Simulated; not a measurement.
# The potential across 1T-CdCl₂ under 1T-ZnBr₂

1T-CdCl₂ under 1T-ZnBr₂ between vacuum on both sides (PBE-D3(BJ), 18 × 18 k-points in the plane). The curve is the electrostatic potential energy of an electron, averaged over planes parallel to the surface; zero is the valence edge.

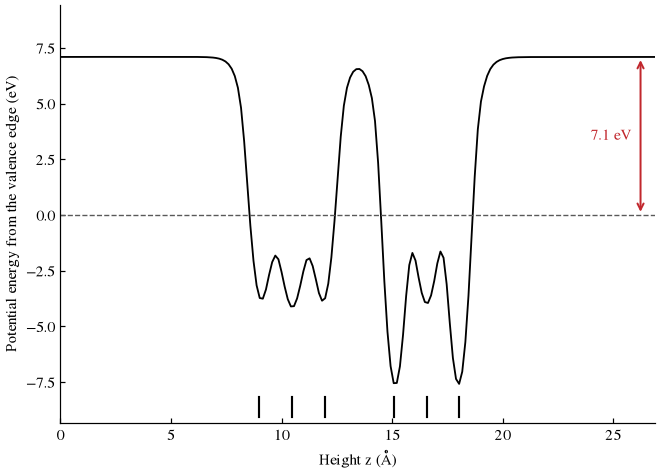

Away from the layers the potential is flat, and its height above the valence edge is the ionisation energy: 7.1 eV on both faces. The ticks at the foot mark the six atomic layers, 9.0 Å from the first to the last. Near the atoms the curve depends on how their cores are smoothed; only its flat parts count here. PBE puts the valence edge too high as a rule, so measured ionisation energies tend to be larger. Both sheets share one cell in the plane, so at least one of them is strained.

Values given without a source come from calculations.

The run (SCF, bands and DOS, PBE-D3(BJ), ZnCdBr2Cl2, 6 atoms, k-mesh 18×18×1, cutoff 420 eV) took 40 s on 4 threads of Arm Neoverse N1, shared host.
